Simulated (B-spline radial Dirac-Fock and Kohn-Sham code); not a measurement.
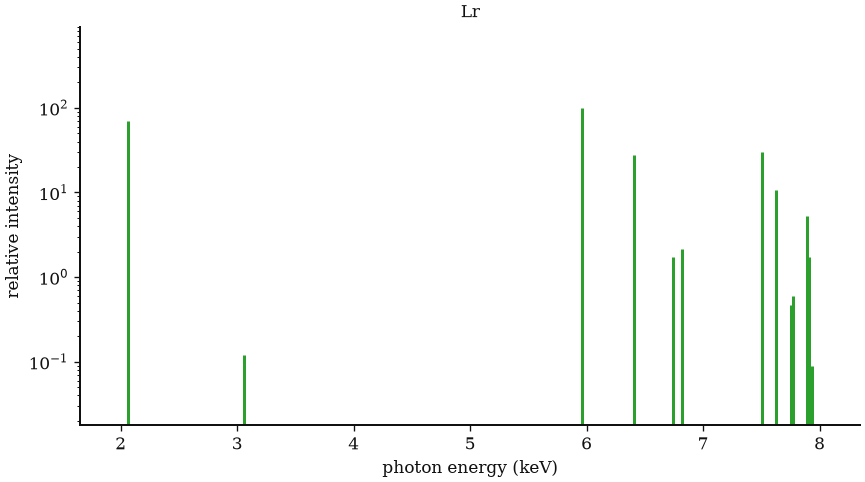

Fig. 1. X-ray emission lines that fill an M1 (3s) hole, as sticks, on a logarithmic intensity axis. Multiplet splitting by the open shell is left out. Species: neutral lawrencium, configuration [Rn] 5f14 7s2 7p1. Method: independent-particle rates on relativistic LDA orbitals of the hole state (multipoles to L = 3), energies from Dirac–Fock ΔSCF (computed with a B-spline radial code). Widths ruled by Coster–Kronig decay come out up to twice the measured ones in this model.

The strongest line is M1-N2 at 5.9620 keV with 39.9 % of the photons, then M1-M3 at 2.0644 keV (28 %), M1-O2 at 7.5054 keV (12 %), M1-N3 at 6.4086 keV (11 %), M1-O3 at 7.6217 keV (4.3 %). The hole has a width of 21.4 eV and a fluorescence yield of 0.0112.
